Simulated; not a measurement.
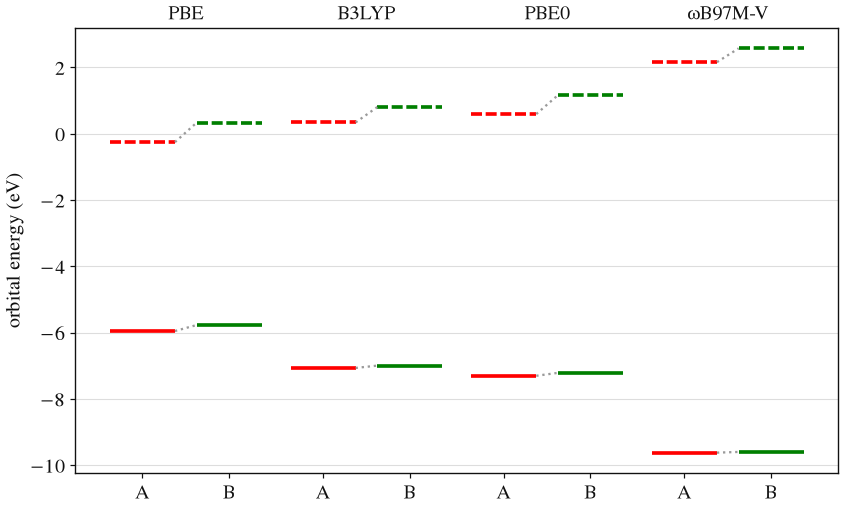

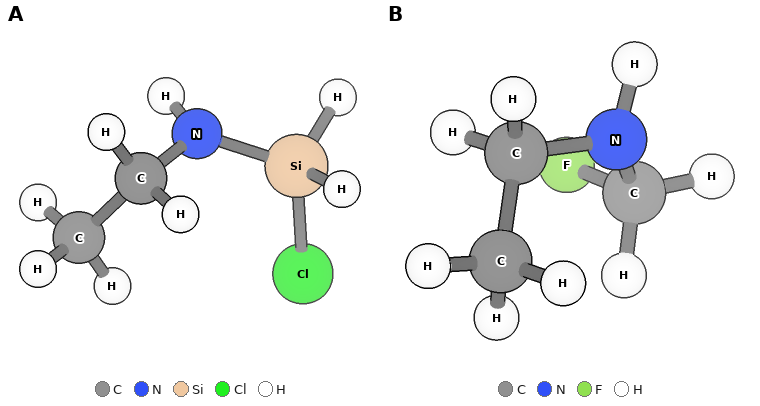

One change: A, C₂H₈ClNSi (SMILES CCN[SiH2]Cl), becomes B, C₃H₈FN (SMILES CCNCF). SiH₂Cl (bound through Si) on N is replaced by CH₂F (bound through C). HOMO (solid) and LUMO (dashed) computed in def2-TZVPP at PBE0-D4/def2-TZVP geometries, both minima by their frequencies, gas phase. Empty levels above zero depend strongly on the basis.

What does the change do to HOMO and LUMO?

Answer. PBE: the HOMO rises by 0.18 eV, the LUMO rises by 0.59 eV, and the separation goes from 5.70 to 6.11 eV. B3LYP: the HOMO rises by 0.07 eV, the LUMO rises by 0.46 eV, and the separation goes from 7.41 to 7.80 eV. PBE0: the HOMO rises by 0.09 eV, the LUMO rises by 0.57 eV, and the separation goes from 7.90 to 8.38 eV. ωB97M-V: the HOMO rises by 0.02 eV, the LUMO rises by 0.42 eV, and the separation goes from 11.78 to 12.17 eV.

Do the functionals agree on the effect?

Answer. They agree on the direction for both levels; the HOMO shift lies between 0.02 and 0.18 eV and the LUMO shift between 0.42 and 0.59 eV, while the separations themselves differ by up to 6.1 eV between functionals.

Known limits of this run: one conformer of each flexible molecule.
